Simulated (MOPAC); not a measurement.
# C2H5BrO (SMILES CC(O)Br): levels of theory compared

Aim: a comparison of 4 runs (PM3, PM6, PM6-D3H4, PM7) of C2H5BrO. 

Program for the calculation: MOPAC 23.2.5.

3 further runs of the same task are left out: 1 that didn't finish, 2 set aside as unsound or not needed.

## (1) The molecule

C2H5BrO: 9 atoms, total charge 0, spin state singlet. SMILES: `CC(O)Br`. Geometry: relaxed at GFN2-xTB. This is one conformer, not always the lowest.

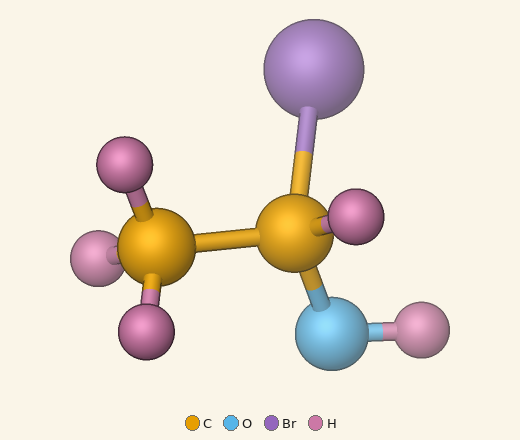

The structure, seen from a chosen angle (carbon amber, oxygen blue, bromine purple, hydrogen pink).

## (2) Energy and forces at PM3 (run 1)

job.mop

```
DISP BONDS GRADIENTS 1SCF PM3 AUX(PRECISION=6) T=10M THREADS=1
C2H5BrO gradient

C     -0.436060 +1     0.696400 +1    -0.663670 +1
C      0.307780 +1    -0.353590 +1     0.129000 +1
O      0.491370 +1     0.065530 +1     1.415110 +1
Br    -0.787200 +1    -2.065830 +1     0.112500 +1
H      0.171230 +1     1.598320 +1    -0.710120 +1
H     -1.373940 +1     0.934440 +1    -0.167420 +1
H     -0.637400 +1     0.343730 +1    -1.671170 +1
H      1.238520 +1    -0.659170 +1    -0.364410 +1
H      1.025690 +1    -0.559850 +1     1.920180 +1
```

Launch:

```sh
mopac job.mop
```

job.out:

```text
MOPAC v23.2.5
PM3 CALCULATION RESULTS
[...]
           Empirical Formula: C2 H5 O Br  =     9 atoms
      MOLECULAR POINT GROUP   :   C1
[...]
     SCF FIELD WAS ACHIEVED
[...]
                              SUM =        -55.06928 KCAL/MOL = FINAL HEAT OF FORMATION
          TOTAL ENERGY            =       -961.95662 EV
          ELECTRONIC ENERGY       =      -2641.89203 EV
          CORE-CORE REPULSION     =       1679.93541 EV
          COSMO AREA              =        111.94 SQUARE ANGSTROMS
          COSMO VOLUME            =         98.96 CUBIC ANGSTROMS
          GRADIENT NORM           =         48.16492          =       16.05497 PER ATOM
          IONIZATION POTENTIAL    =         10.878155 EV
          HOMO LUMO ENERGIES (EV) =        -10.878 -0.479
          NO. OF FILLED LEVELS    =         13
          MOLECULAR WEIGHT        =        124.9649         POINT GROUP:  C1
[...]
                             CARTESIAN COORDINATES
   1    C       -0.436060000     0.696400000    -0.663670000
   2    C        0.307780000    -0.353590000     0.129000000
   3    O        0.491370000     0.065530000     1.415110000
   4   Br       -0.787200000    -2.065830000     0.112500000
   5    H        0.171230000     1.598320000    -0.710120000
   6    H       -1.373940000     0.934440000    -0.167420000
   7    H       -0.637400000     0.343730000    -1.671170000
   8    H        1.238520000    -0.659170000    -0.364410000
   9    H        1.025690000    -0.559850000     1.920180000
           Empirical Formula: C2 H5 O Br  =     9 atoms
      MOLECULAR POINT GROUP   :   C1
[...]
              NET ATOMIC CHARGES AND DIPOLE CONTRIBUTIONS
  ATOM NO.   TYPE          CHARGE      No. of ELECS.   s-Pop       p-Pop
    1          C          -0.136752        4.1368     1.13747     2.99928
    2          C           0.181935        3.8181     1.20286     2.61521
    3          O          -0.269704        6.2697     1.79375     4.47595
    4         Br          -0.249670        7.2497     1.97745     5.27222
    5          H           0.061627        0.9384     0.93837
    6          H           0.071986        0.9280     0.92801
    7          H           0.069884        0.9301     0.93012
    8          H           0.056207        0.9438     0.94379
    9          H           0.214487        0.7855     0.78551
 DIPOLE           X         Y         Z       TOTAL
 POINT-CHG.     1.616     1.783    -0.369     2.434
 HYBRID         0.383    -0.463     0.106     0.610
 SUM            1.999     1.320    -0.263     2.410
[...]
 * JOB ENDED NORMALLY *
[...]
```

Wall time 0.04 s (1 thread of Arm Neoverse V1, shared host).

## (3) Energy and gradient at PM6 (run 2)

calc.mop

```
PM6 1SCF BONDS GRADIENTS DISP AUX(PRECISION=6) THREADS=1
C2H5BrO, PM6

C     -0.436060 1     0.696400 1    -0.663670 1
C      0.307780 1    -0.353590 1     0.129000 1
O      0.491370 1     0.065530 1     1.415110 1
Br    -0.787200 1    -2.065830 1     0.112500 1
H      0.171230 1     1.598320 1    -0.710120 1
H     -1.373940 1     0.934440 1    -0.167420 1
H     -0.637400 1     0.343730 1    -1.671170 1
H      1.238520 1    -0.659170 1    -0.364410 1
H      1.025690 1    -0.559850 1     1.920180 1
```

Launch:

```sh
mopac calc.mop
```

calc.out:

```text
MOPAC v23.2.5
PM6 CALCULATION RESULTS
[...]
           Empirical Formula: C2 H5 O Br  =     9 atoms
      MOLECULAR POINT GROUP   :   C1
[...]
     SCF FIELD WAS ACHIEVED
[...]
                              SUM =        -54.87358 KCAL/MOL = FINAL HEAT OF FORMATION
          TOTAL ENERGY            =       -832.96566 EV
          ELECTRONIC ENERGY       =      -2473.08277 EV
          CORE-CORE REPULSION     =       1640.11710 EV
          COSMO AREA              =        111.94 SQUARE ANGSTROMS
          COSMO VOLUME            =         98.96 CUBIC ANGSTROMS
          GRADIENT NORM           =         50.84520          =       16.94840 PER ATOM
          IONIZATION POTENTIAL    =         10.569205 EV
          HOMO LUMO ENERGIES (EV) =        -10.569 -0.439
          NO. OF FILLED LEVELS    =         13
          MOLECULAR WEIGHT        =        124.9649         POINT GROUP:  C1
[...]
                             CARTESIAN COORDINATES
   1    C       -0.436060000     0.696400000    -0.663670000
   2    C        0.307780000    -0.353590000     0.129000000
   3    O        0.491370000     0.065530000     1.415110000
   4   Br       -0.787200000    -2.065830000     0.112500000
   5    H        0.171230000     1.598320000    -0.710120000
   6    H       -1.373940000     0.934440000    -0.167420000
   7    H       -0.637400000     0.343730000    -1.671170000
   8    H        1.238520000    -0.659170000    -0.364410000
   9    H        1.025690000    -0.559850000     1.920180000
           Empirical Formula: C2 H5 O Br  =     9 atoms
      MOLECULAR POINT GROUP   :   C1
[...]
              NET ATOMIC CHARGES AND DIPOLE CONTRIBUTIONS
  ATOM NO.   TYPE          CHARGE      No. of ELECS.   s-Pop       p-Pop       d-Pop
    1          C          -0.513409        4.5134     1.08885     3.42456
    2          C           0.268526        3.7315     1.10741     2.62407
    3          O          -0.482203        6.4822     1.78885     4.69336
    4         Br          -0.285040        7.2850     1.99282     5.28477     0.00744
    5          H           0.179077        0.8209     0.82092
    6          H           0.193859        0.8061     0.80614
    7          H           0.184419        0.8156     0.81558
    8          H           0.126863        0.8731     0.87314
    9          H           0.327909        0.6721     0.67209
 DIPOLE           X         Y         Z       TOTAL
 POINT-CHG.     2.085     1.769    -1.073     2.938
 HYBRID        -0.082    -0.535     0.417     0.683
 SUM            2.003     1.234    -0.657     2.443
[...]
 * JOB ENDED NORMALLY *
[...]
```

Wall time 0.04 s (1 thread of Arm Neoverse V1, shared host).

Run 3 isn't shown in full; the table further down has it.

## (4) Energy and gradient at PM7 (run 4)

job.mop

```
PM7 1SCF DISP GRADIENTS BONDS AUX(PRECISION=9) THREADS=1
C2H5BrO, PM7

C -0.436060 1 0.696400 1 -0.663670 1
C 0.307780 1 -0.353590 1 0.129000 1
O 0.491370 1 0.065530 1 1.415110 1
Br -0.787200 1 -2.065830 1 0.112500 1
H 0.171230 1 1.598320 1 -0.710120 1
H -1.373940 1 0.934440 1 -0.167420 1
H -0.637400 1 0.343730 1 -1.671170 1
H 1.238520 1 -0.659170 1 -0.364410 1
H 1.025690 1 -0.559850 1 1.920180 1
```

Launch:

```sh
mopac job.mop
```

job.out:

```text
MOPAC v23.2.5
PM7 CALCULATION RESULTS
[...]
           Empirical Formula: C2 H5 O Br  =     9 atoms
      MOLECULAR POINT GROUP   :   C1
[...]
     SCF FIELD WAS ACHIEVED
[...]
                              SUM =        -55.37119 KCAL/MOL = FINAL HEAT OF FORMATION
          TOTAL ENERGY            =       -831.21684 EV
          ELECTRONIC ENERGY       =      -2489.31354 EV
          CORE-CORE REPULSION     =       1658.09670 EV
          COSMO AREA              =        111.94 SQUARE ANGSTROMS
          COSMO VOLUME            =         98.96 CUBIC ANGSTROMS
          GRADIENT NORM           =         41.81223          =       13.93741 PER ATOM
          IONIZATION POTENTIAL    =         10.251799 EV
          HOMO LUMO ENERGIES (EV) =        -10.252  0.048
          NO. OF FILLED LEVELS    =         13
          MOLECULAR WEIGHT        =        124.9649         POINT GROUP:  C1
[...]
                             CARTESIAN COORDINATES
   1    C       -0.436060000     0.696400000    -0.663670000
   2    C        0.307780000    -0.353590000     0.129000000
   3    O        0.491370000     0.065530000     1.415110000
   4   Br       -0.787200000    -2.065830000     0.112500000
   5    H        0.171230000     1.598320000    -0.710120000
   6    H       -1.373940000     0.934440000    -0.167420000
   7    H       -0.637400000     0.343730000    -1.671170000
   8    H        1.238520000    -0.659170000    -0.364410000
   9    H        1.025690000    -0.559850000     1.920180000
           Empirical Formula: C2 H5 O Br  =     9 atoms
      MOLECULAR POINT GROUP   :   C1
[...]
              NET ATOMIC CHARGES AND DIPOLE CONTRIBUTIONS
  ATOM NO.   TYPE          CHARGE      No. of ELECS.   s-Pop       p-Pop       d-Pop
    1          C          -0.472305        4.4723     1.05507     3.41724
    2          C           0.219770        3.7802     1.12119     2.65904
    3          O          -0.494974        6.4950     1.83023     4.66474
    4         Br          -0.239084        7.2391     1.97187     5.26391     0.00331
    5          H           0.171239        0.8288     0.82876
    6          H           0.181437        0.8186     0.81856
    7          H           0.171210        0.8288     0.82879
    8          H           0.130586        0.8694     0.86941
    9          H           0.332122        0.6679     0.66788
 DIPOLE           X         Y         Z       TOTAL
 POINT-CHG.     1.882     1.369    -1.121     2.583
 HYBRID         0.146    -0.119     0.430     0.469
 SUM            2.028     1.250    -0.692     2.481
[...]
 * JOB ENDED NORMALLY *
[...]
```

Wall time 0.04 s (1 thread of Arm Neoverse V1, shared host).

## (5) The series

| run | level | heat of formation (kcal/mol) | dipole moment (D) | HOMO energy (eV) | LUMO energy (eV) | wall time |
| --- | --- | --- | --- | --- | --- | --- |
| 1 | PM3 | -55.07 | 2.41 | -10.88 | -0.48 | 0.04 s |
| 2 | PM6 | -54.87 | 2.44 | -10.57 | -0.44 | 0.04 s |
| 3 | PM6-D3H4 | -49.41 | 2.44 | -10.57 | -0.44 | 0.04 s |
| 4 | PM7 | -55.37 | 2.48 | -10.25 | 0.05 | 0.04 s |

## (6) Summary of results

| quantity | value |
| --- | --- |
| run 4: total energy | -30.54666 Eh |
| run 4: dipole moment | 2.48 D |
| run 4: HOMO energy | -10.25 eV |
| run 4: LUMO energy | 0.05 eV |
| run 4: HOMO–LUMO gap | 10.30 eV |
| run 4: dispersion energy | -0.98 kJ/mol |
| run 4: heat of formation at this unrelaxed shape | -55.4 kcal/mol |
| run 4: largest force on an atom | 1.019 eV/Å |

In words: The dipole moment (its size) runs from 2.41 D (PM3) to 2.48 D (PM7). The HOMO–LUMO gap runs from 10.13 eV (PM6) to 10.40 eV (PM3). Force-field and semi-empirical energies have zeros of their own, so their totals don't compare. All runs together took 0.16 s, the longest 0.04 s.
